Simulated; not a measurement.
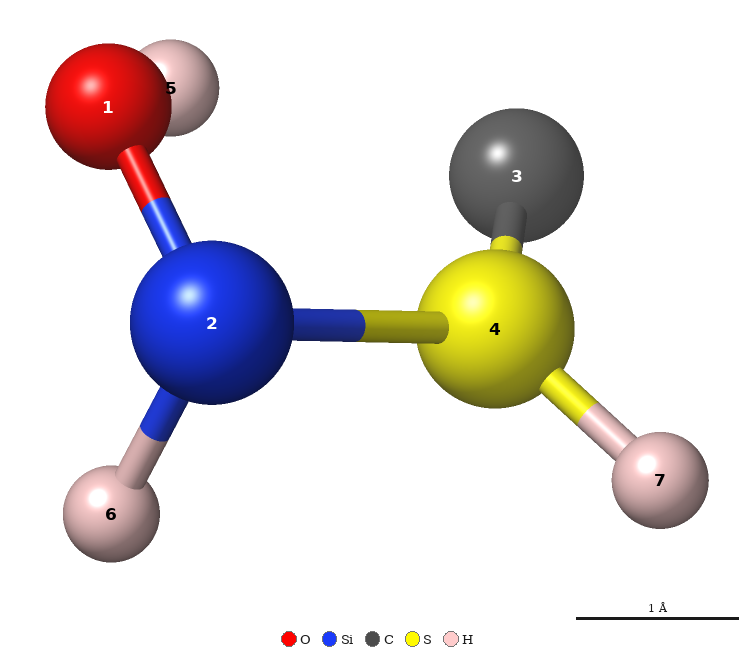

The view is orthographic, and the bar gives the scale. The species has charge −1 and is a spin singlet. Computed geometry: PBE0-D4/def2-TZVPD optimisation. No frequency run is at hand to confirm it as a minimum.

Reconstruct the coordinates (Å) as seen: x to the right, y up, z towards the viewer, origin at the mean of the atomic positions.

```xyz
7
CH3OSSi
O   -1.34   1.12   0.49
Si  -0.70  -0.21   1.30
C    1.19   0.70  -1.59
S    1.05  -0.25  -0.33
H   -0.95   1.24  -0.40
H   -1.32  -1.40   0.50
H    2.08  -1.19   0.04
```

A run of the PBE0-D4/def2-TZVPD calculation behind this (7 atoms in its input) took 1.8 min of wall time on 2 threads of Intel Xeon Platinum 8259CL. The host was shared with other jobs. The program was a development build.
